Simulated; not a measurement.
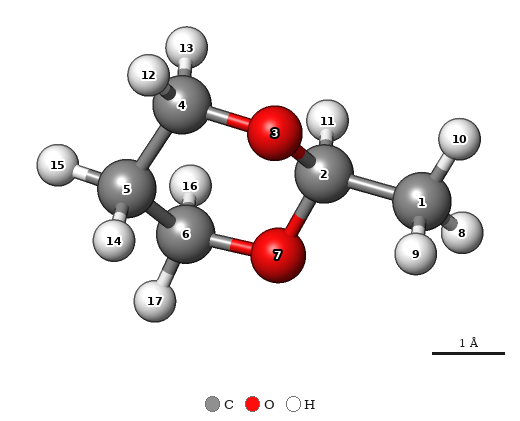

*The structure as given in the input (ball-and-stick view, seen at a tilt; atoms are numbered from 1 in the order of the input).*

## Geometry relaxation, with input and output: C$_{5}$H$_{10}$O$_{2}$

System: C$_{5}$H$_{10}$O$_{2}$.
Method: B3LYP/6-31G*, RKS.

The geometry comes from this level: PBE0-D4/def2-TZVP. Figures and captions count atoms from 1; the log counts them from 0 in places.

### Input
```yaml
crystal:
  periodic: [false, false, false]
  atoms:
    - {symbol: C, position_ang: [2.393160, 0.285520, -0.189430]}
    - {symbol: C, position_ang: [0.965190, -0.175370, -0.171370]}
    - {symbol: O, position_ang: [0.226550, 0.627920, -1.050360]}
    - {symbol: C, position_ang: [-1.131110, 0.240520, -1.090330]}
    - {symbol: C, position_ang: [-1.736880, 0.287950, 0.299350]}
    - {symbol: C, position_ang: [-0.856460, -0.519300, 1.234040]}
    - {symbol: O, position_ang: [0.485650, -0.088880, 1.142420]}
    - {symbol: H, position_ang: [2.992480, -0.332530, 0.479290]}
    - {symbol: H, position_ang: [2.442140, 1.323010, 0.143930]}
    - {symbol: H, position_ang: [2.793960, 0.216700, -1.200870]}
    - {symbol: H, position_ang: [0.873680, -1.228060, -0.504680]}
    - {symbol: H, position_ang: [-1.631230, 0.922860, -1.779220]}
    - {symbol: H, position_ang: [-1.211510, -0.778950, -1.501460]}
    - {symbol: H, position_ang: [-1.780660, 1.324810, 0.643470]}
    - {symbol: H, position_ang: [-2.754650, -0.113110, 0.288510]}
    - {symbol: H, position_ang: [-0.918450, -1.589730, 0.978820]}
    - {symbol: H, position_ang: [-1.151860, -0.403380, 2.277870]}
basis:
  gaussian: {orbitals: "6-31G*"}
magnetization: {spin_polarized: false}
hamiltonian: {xc: {name: B3LYP}}
relax: {f_tol: 0.002}
output: {orbitals: {seedname: orbitals}}
```

Hardware: 4 threads of Arm Neoverse V2, 24 GiB of memory available, shared host.

Command:
```bash
dft run input.yaml --threads 4 --pin off --max-ram 12180MiB --events-out events.jsonl --progress --plain --runs-dir runs
```

### The program's output
```
The last accepted step is kept in runs//last_step.txt (removed where the run ends without a failure and the disk answers)
Functional definition: B3LYP
  name "B3LYP"
  parameter a0 = 0.2
  parameter ax = 0.72
  parameter ac = 0.81
  exchange = (1 - a0 - ax)*slater_x + ax*b88_x + a0*exact_x
  correlation = (1 - ac)*vwn_rpa_c + ac*lyp_c
1446 factors; integrals over basis functions are off by at most 3.8e-4 eV
mean field evaluation 1: about -9433.8757 eV, gradient 6.1e1 eV
mean field evaluation 2: about -9430.8408 eV, gradient 7.3e1 eV
mean field evaluation 4: about -9442.0000 eV, gradient 3.2e0 eV
mean field evaluation 8: about -9442.0435 eV, gradient 1.8e-1 eV
mean field evaluation 16: about -9442.0436 eV, gradient 2.4e-5 eV
mean field -9442.04357897 eV, -346.9887014801 hartree, gradient 2.4e-5 eV, S^2 0.000000; 0 other end points of the search recorded, 0 dependent functions left out
the calculation of the forces begins
reference -9442.04379389 eV, -346.9887093782 hartree; 28, 28 occupied and 97, 97 virtual orbitals, 1446 factors
relax step   1: F+E_penalty+E_count = -9442.04357897 eV  Δ(F+E_penalty+E_count) = +0.000e0 eV  max|allowed force component| = 4.220e-1 eV/Å  Δτ_max = 0.0000 Å  (26 SCF iters, accepted)
these checks for a lower state are left out or cut short: starts, cluster_reference, orbital_swaps, neighbouring_geometries, increment
1446 factors; integrals over basis functions are off by at most 3.9e-4 eV
mean field -9442.06402863 eV, -346.9894529911 hartree, gradient 1.1e-5 eV, S^2 0.000000; 0 other end points of the search recorded, 0 dependent functions left out
the calculation of the forces begins
reference -9442.06424399 eV, -346.9894609058 hartree; 28, 28 occupied and 97, 97 virtual orbitals, 1446 factors
relax step   2: F+E_penalty+E_count = -9442.06402863 eV  Δ(F+E_penalty+E_count) = -2.045e-2 eV  max|allowed force component| = 2.044e-1 eV/Å  Δτ_max = 0.0204 Å  (28 SCF iters, accepted)
these checks for a lower state are left out or cut short: starts, cluster_reference, orbital_swaps, neighbouring_geometries, increment
1446 factors; integrals over basis functions are off by at most 3.9e-4 eV
mean field -9442.06776038 eV, -346.9895901304 hartree, gradient 1.1e-5 eV, S^2 0.000000; 0 other end points of the search recorded, 0 dependent functions left out
the calculation of the forces begins
reference -9442.06797573 eV, -346.9895980444 hartree; 28, 28 occupied and 97, 97 virtual orbitals, 1446 factors
relax step   3: F+E_penalty+E_count = -9442.06776038 eV  Δ(F+E_penalty+E_count) = -3.732e-3 eV  max|allowed force component| = 3.970e-2 eV/Å  Δτ_max = 0.0123 Å  (28 SCF iters, accepted)
these checks for a lower state are left out or cut short: starts, cluster_reference, orbital_swaps, neighbouring_geometries, increment
1446 factors; integrals over basis functions are off by at most 3.9e-4 eV
mean field evaluation 32: about -9442.0678 eV, gradient 1.2e-1 eV
mean field -9442.06785788 eV, -346.9895937136 hartree, gradient 8.5e-5 eV, S^2 0.000000; 0 other end points of the search recorded, 0 dependent functions left out
the calculation of the forces begins
reference -9442.06807317 eV, -346.9896016255 hartree; 28, 28 occupied and 97, 97 virtual orbitals, 1446 factors
relax step   4: F+E_penalty+E_count = -9442.06785788 eV  Δ(F+E_penalty+E_count) = -9.750e-5 eV  max|allowed force component| = 8.120e-3 eV/Å  Δτ_max = 0.0023 Å  (20 SCF iters, accepted)
these checks for a lower state are left out or cut short: starts, cluster_reference, orbital_swaps, neighbouring_geometries, increment
1446 factors; integrals over basis functions are off by at most 3.9e-4 eV
mean field -9442.06786760 eV, -346.9895940707 hartree, gradient 2.7e-5 eV, S^2 0.000000; 0 other end points of the search recorded, 0 dependent functions left out
the calculation of the forces begins
reference -9442.06808285 eV, -346.9896019811 hartree; 28, 28 occupied and 97, 97 virtual orbitals, 1446 factors
relax step   5: F+E_penalty+E_count = -9442.06786760 eV  Δ(F+E_penalty+E_count) = -9.718e-6 eV  max|allowed force component| = 2.093e-3 eV/Å  Δτ_max = 0.0014 Å  (19 SCF iters, accepted)
these checks for a lower state are left out or cut short: starts, cluster_reference, orbital_swaps, neighbouring_geometries, increment
1446 factors; integrals over basis functions are off by at most 3.9e-4 eV
mean field -9442.06786834 eV, -346.9895940979 hartree, gradient 1.6e-5 eV, S^2 0.000000; 0 other end points of the search recorded, 0 dependent functions left out
the calculation of the forces begins
reference -9442.06808359 eV, -346.9896020083 hartree; 28, 28 occupied and 97, 97 virtual orbitals, 1446 factors
relax step   6: F+E_penalty+E_count = -9442.06786834 eV  Δ(F+E_penalty+E_count) = -7.407e-7 eV  max|allowed force component| = 4.447e-4 eV/Å  Δτ_max = 0.0008 Å  (18 SCF iters, accepted)
```

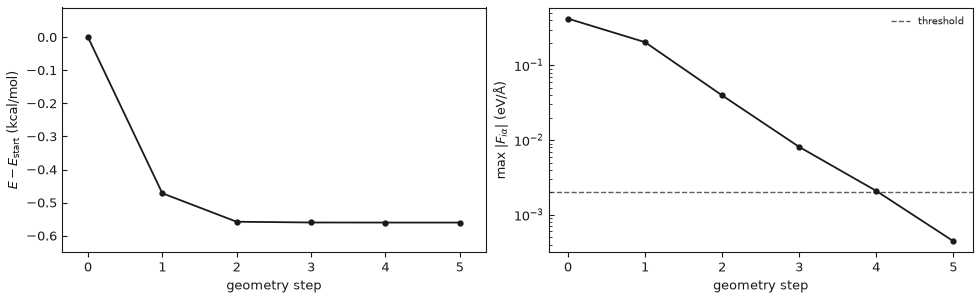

*Progress of the relaxation, step by step (the first geometry is step 0 here and step 1 in the log).*

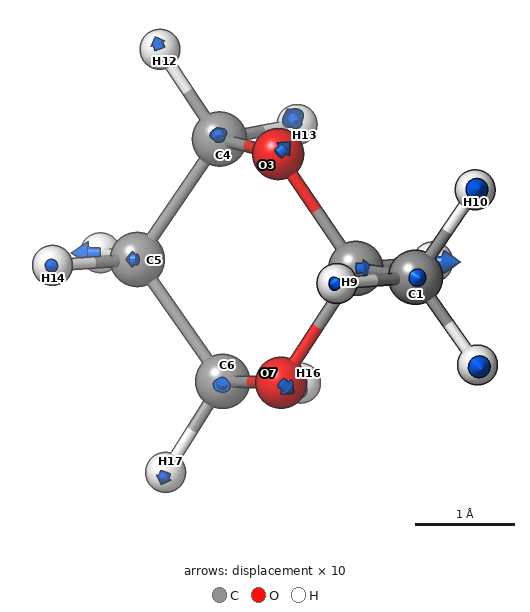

*The starting structure with the displacements as blue arrows, magnified 10 times (ball-and-stick view, seen at a tilt). The two geometries are laid on each other by the best rigid fit.*

Over 5 geometry steps the energy falls by 0.56 kcal/mol. The largest force component goes from 0.42 to 0.00044 eV/Å. The atom that moves furthest after the best rigid fit is H15 (0.031 Å). Largest moves by element: H 0.031 Å, O 0.019 Å, C 0.019 Å. Among the contacts that change: C4–C5 1.517 → 1.530 Å, C2–O3 1.401 → 1.415 Å, C6–O7 1.412 → 1.426 Å, C1–C2 1.501 → 1.513 Å. (Atoms are counted from 1 in the order of the input.)

```
1446 factors; integrals over basis functions are off by at most 3.9e-4 eV
mean field -9442.06786834 eV, -346.9895940979 hartree, gradient 1.6e-5 eV, S^2 0.000000; 1 other end points of the search recorded, 0 dependent functions left out
the calculation of the forces begins
reference -9442.06808359 eV, -346.9896020083 hartree; 28, 28 occupied and 97, 97 virtual orbitals, 1446 factors
Total energy: -9442.06808359 eV, -346.9896020083 hartree
Atom 0 at     2.409655     0.293518    -0.188769 Å, force     0.000022    -0.000132    -0.000046 eV/Å
Atom 1 at     0.975963    -0.189794    -0.177360 Å, force    -0.000123     0.000114     0.000052 eV/Å
Atom 2 at     0.229381     0.618258    -1.066564 Å, force     0.000253    -0.000311     0.000268 eV/Å
Atom 3 at    -1.144068     0.237535    -1.101943 Å, force    -0.000131     0.000288     0.000167 eV/Å
Atom 4 at    -1.749482     0.292730     0.302404 Å, force    -0.000401    -0.000392    -0.000081 eV/Å
Atom 5 at    -0.866861    -0.529385     1.244143 Å, force    -0.000143     0.000322     0.000065 eV/Å
Atom 6 at     0.491153    -0.105960     1.148893 Å, force     0.000168    -0.000078    -0.000445 eV/Å
Atom 7 at     3.016849    -0.318546     0.483875 Å, force     0.000097     0.000092    -0.000044 eV/Å
Atom 8 at     2.444389     1.333805     0.147190 Å, force    -0.000113    -0.000051    -0.000003 eV/Å
Atom 9 at     2.817718     0.232373    -1.201441 Å, force     0.000110     0.000055     0.000068 eV/Å
Atom 10 at     0.897981    -1.243517    -0.512601 Å, force     0.000242     0.000129     0.000014 eV/Å
Atom 11 at    -1.637476     0.929150    -1.790660 Å, force     0.000011    -0.000041     0.000326 eV/Å
Atom 12 at    -1.237528    -0.782378    -1.514951 Å, force    -0.000066    -0.000241     0.000009 eV/Å
Atom 13 at    -1.774602     1.333202     0.645496 Å, force     0.000061     0.000152     0.000043 eV/Å
Atom 14 at    -2.776762    -0.093446     0.297546 Å, force     0.000158     0.000127     0.000023 eV/Å
Atom 15 at    -0.941210    -1.602174     0.992888 Å, force    -0.000083    -0.000194    -0.000133 eV/Å
Atom 16 at    -1.155101    -0.405391     2.291834 Å, force    -0.000061     0.000158    -0.000282 eV/Å
Dipole moment:    -0.286147    -0.211629    -0.035370 e Å
```

### Trajectory as extended XYZ (Å, eV, eV/Å), 6 frames, from step=1 to step=6
```
17
Properties=species:S:1:pos:R:3:forces:R:3 step=1 energy=-9442.04358
C     2.3932    0.2855   -0.1894    0.2305   0.0690  -0.0052
C     0.9652   -0.1754   -0.1714    0.1060  -0.3135  -0.1150
O     0.2266    0.6279   -1.0504    0.1632   0.3626  -0.3123
C    -1.1311    0.2405   -1.0903   -0.2191  -0.0471  -0.2882
C    -1.7369    0.2879    0.2994   -0.3053   0.1082   0.0716
C    -0.8565   -0.5193    1.2340   -0.1563  -0.2212   0.2448
O     0.4857   -0.0889    1.1424    0.2498   0.1224   0.4220
H     2.9925   -0.3325    0.4793    0.0821  -0.0517   0.0713
H     2.4421    1.3230    0.1439    0.0272   0.1025   0.0303
H     2.7940    0.2167   -1.2009    0.0613   0.0055  -0.1029
H     0.8737   -1.2281   -0.5047    0.0328  -0.0753  -0.0285
H    -1.6312    0.9229   -1.7792   -0.0468   0.0577  -0.0813
H    -1.2115   -0.7790   -1.5015   -0.0371  -0.0846  -0.0500
H    -1.7807    1.3248    0.6435   -0.0029   0.0917   0.0303
H    -2.7546   -0.1131    0.2885   -0.1298  -0.0219   0.0082
H    -0.9184   -1.5897    0.9788   -0.0314  -0.1003  -0.0024
H    -1.1519   -0.4034    2.2779   -0.0244  -0.0039   0.1073
17
Properties=species:S:1:pos:R:3:forces:R:3 step=2 energy=-9442.06403
C     2.4053    0.2891   -0.1897    0.0975   0.0602   0.0080
C     0.9721   -0.1816   -0.1742    0.0345  -0.2044  -0.0709
O     0.2278    0.6230   -1.0591    0.0790   0.1807  -0.1370
C    -1.1389    0.2411   -1.0977   -0.1212  -0.0834  -0.1191
C    -1.7466    0.2883    0.3006   -0.1212   0.0926   0.0447
C    -0.8625   -0.5237    1.2418   -0.0989  -0.1452   0.0703
O     0.4884   -0.0979    1.1462    0.1184   0.0718   0.1962
H     3.0097   -0.3260    0.4811    0.0143  -0.0192   0.0212
H     2.4505    1.3288    0.1448    0.0031   0.0287   0.0090
H     2.8109    0.2242   -1.2021    0.0081  -0.0022  -0.0307
H     0.8901   -1.2362   -0.5093    0.0053  -0.0002  -0.0007
H    -1.6365    0.9283   -1.7871    0.0011   0.0281  -0.0097
H    -1.2285   -0.7784   -1.5127   -0.0016  -0.0181  -0.0086
H    -1.7840    1.3276    0.6448    0.0035   0.0261   0.0081
H    -2.7700   -0.1057    0.2927   -0.0259  -0.0129  -0.0012
H    -0.9326   -1.5970    0.9916   -0.0010  -0.0198  -0.0035
H    -1.1550   -0.4039    2.2883    0.0051   0.0171   0.0237
17
Properties=species:S:1:pos:R:3:forces:R:3 step=3 energy=-9442.06776
C     2.4096    0.2933   -0.1888    0.0163   0.0029  -0.0010
C     0.9756   -0.1892   -0.1771    0.0190  -0.0132  -0.0065
O     0.2293    0.6188   -1.0657    0.0122   0.0094  -0.0147
C    -1.1433    0.2382   -1.1019   -0.0397  -0.0082  -0.0100
C    -1.7500    0.2923    0.3023   -0.0029  -0.0033  -0.0007
C    -0.8660   -0.5288    1.2444   -0.0372  -0.0152   0.0114
O     0.4909   -0.1050    1.1485    0.0156  -0.0001   0.0145
H     3.0164   -0.3198    0.4835   -0.0025   0.0019  -0.0027
H     2.4478    1.3339    0.1468   -0.0115  -0.0108  -0.0022
H     2.8173    0.2311   -1.2018   -0.0017  -0.0002   0.0037
H     0.8985   -1.2437   -0.5127   -0.0046   0.0198   0.0070
H    -1.6374    0.9302   -1.7901    0.0072  -0.0006   0.0040
H    -1.2375   -0.7814   -1.5171    0.0053   0.0116   0.0129
H    -1.7789    1.3329    0.6459    0.0095  -0.0124  -0.0052
H    -2.7766   -0.0961    0.2966    0.0054  -0.0013  -0.0011
H    -0.9406   -1.6026    0.9951    0.0033   0.0173  -0.0044
H    -1.1551   -0.4042    2.2920    0.0061   0.0024  -0.0050
17
Properties=species:S:1:pos:R:3:forces:R:3 step=4 energy=-9442.06786
C     2.4100    0.2932   -0.1889    0.0002   0.0021   0.0007
C     0.9760   -0.1893   -0.1772   -0.0010  -0.0076  -0.0024
O     0.2294    0.6186   -1.0664    0.0041   0.0028  -0.0011
C    -1.1440    0.2381   -1.1021   -0.0073  -0.0074   0.0025
C    -1.7499    0.2922    0.3023    0.0014   0.0043   0.0012
C    -0.8667   -0.5290    1.2446   -0.0081  -0.0050  -0.0048
O     0.4911   -0.1055    1.1490    0.0044   0.0019   0.0017
H     3.0171   -0.3192    0.4836   -0.0015   0.0010  -0.0010
H     2.4458    1.3336    0.1469   -0.0013  -0.0013  -0.0003
H     2.8179    0.2317   -1.2017   -0.0012   0.0001   0.0017
H     0.8983   -1.2432   -0.5125   -0.0023   0.0038   0.0015
H    -1.6376    0.9300   -1.7904    0.0026  -0.0006   0.0022
H    -1.2378   -0.7817   -1.5158    0.0028   0.0027   0.0008
H    -1.7767    1.3326    0.6455    0.0010  -0.0014  -0.0006
H    -2.7767   -0.0954    0.2969    0.0014   0.0005   0.0000
H    -0.9413   -1.6021    0.9940    0.0028   0.0029   0.0003
H    -1.1552   -0.4045    2.2922    0.0020   0.0010  -0.0026
17
Properties=species:S:1:pos:R:3:forces:R:3 step=5 energy=-9442.06787
C     2.4098    0.2934   -0.1888   -0.0009  -0.0008  -0.0001
C     0.9760   -0.1897   -0.1773   -0.0008   0.0011   0.0005
O     0.2294    0.6184   -1.0665   -0.0001  -0.0008   0.0008
C    -1.1440    0.2377   -1.1019   -0.0003   0.0008   0.0009
C    -1.7496    0.2926    0.3024    0.0021  -0.0016  -0.0008
C    -0.8668   -0.5293    1.2442   -0.0005   0.0012  -0.0002
O     0.4912   -0.1058    1.1489   -0.0003  -0.0002  -0.0010
H     3.0169   -0.3188    0.4838    0.0002   0.0002   0.0001
H     2.4447    1.3337    0.1471   -0.0001   0.0003   0.0001
H     2.8178    0.2321   -1.2015    0.0002   0.0002   0.0000
H     0.8980   -1.2434   -0.5126    0.0000  -0.0005  -0.0002
H    -1.6374    0.9295   -1.7904    0.0000  -0.0002  -0.0005
H    -1.2375   -0.7821   -1.5152    0.0002  -0.0002  -0.0001
H    -1.7754    1.3330    0.6455    0.0003   0.0003   0.0001
H    -2.7767   -0.0942    0.2973   -0.0003   0.0006   0.0002
H    -0.9412   -1.6021    0.9932    0.0002  -0.0002  -0.0001
H    -1.1551   -0.4050    2.2918    0.0001  -0.0005   0.0003
17
Properties=species:S:1:pos:R:3:forces:R:3 step=6 energy=-9442.06787
C     2.4097    0.2935   -0.1888    0.0000  -0.0001   0.0000
C     0.9760   -0.1898   -0.1774   -0.0001   0.0001   0.0001
O     0.2294    0.6183   -1.0666    0.0003  -0.0003   0.0003
C    -1.1441    0.2375   -1.1019   -0.0001   0.0003   0.0002
C    -1.7495    0.2927    0.3024   -0.0004  -0.0004  -0.0001
C    -0.8669   -0.5294    1.2441   -0.0001   0.0003   0.0001
O     0.4912   -0.1060    1.1489    0.0002  -0.0001  -0.0004
H     3.0168   -0.3185    0.4839    0.0001   0.0001   0.0000
H     2.4444    1.3338    0.1472   -0.0001  -0.0001   0.0000
H     2.8177    0.2324   -1.2014    0.0001   0.0001   0.0001
H     0.8980   -1.2435   -0.5126    0.0002   0.0001   0.0000
H    -1.6375    0.9292   -1.7907    0.0000   0.0000   0.0003
H    -1.2375   -0.7824   -1.5150   -0.0001  -0.0002   0.0000
H    -1.7746    1.3332    0.6455    0.0001   0.0002   0.0000
H    -2.7768   -0.0934    0.2975    0.0002   0.0001   0.0000
H    -0.9412   -1.6022    0.9929   -0.0001  -0.0002  -0.0001
H    -1.1551   -0.4054    2.2918   -0.0001   0.0002  -0.0003
```

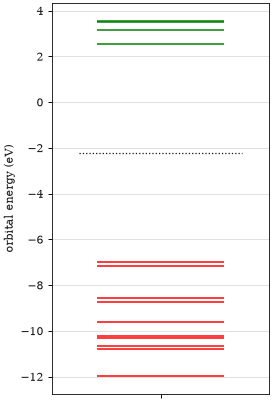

*Orbital energies near the frontier; the dotted line parts filled from empty levels, and levels within 0.02 eV of each other stand side by side.*

Highest filled −6.98 eV, lowest empty 2.55 eV, 9.53 eV apart.

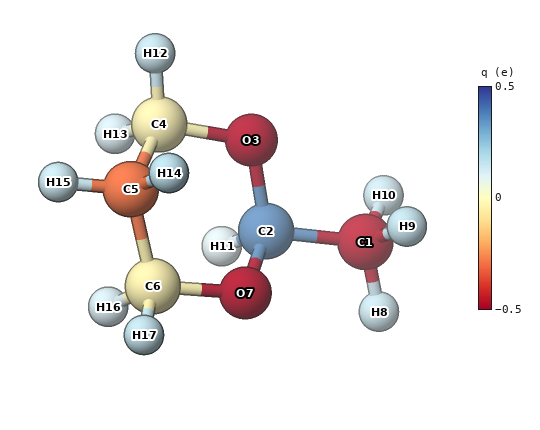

*Mulliken charges, as the colour of each atom (ball-and-stick view, seen at a tilt; atoms are numbered from 1 in the order of the input).*

By element: C −0.46 to +0.36, O −0.47 and H +0.10 to +0.17 e.

### Key numbers

| quantity | value |
| --- | --- |
| outcome | converged |
| total energy | −346.989602 hartree |
| basis functions | 125 |
| largest force | 0.001 eV/Å |
| SCF solution under orbital rotations | stable |
| HOMO | −6.98 eV |
| LUMO | 2.55 eV |
| dipole moment | 1.72 D |
| wall time | 16 s (CPU time 58 s) |
| peak memory | 0.33 GiB |
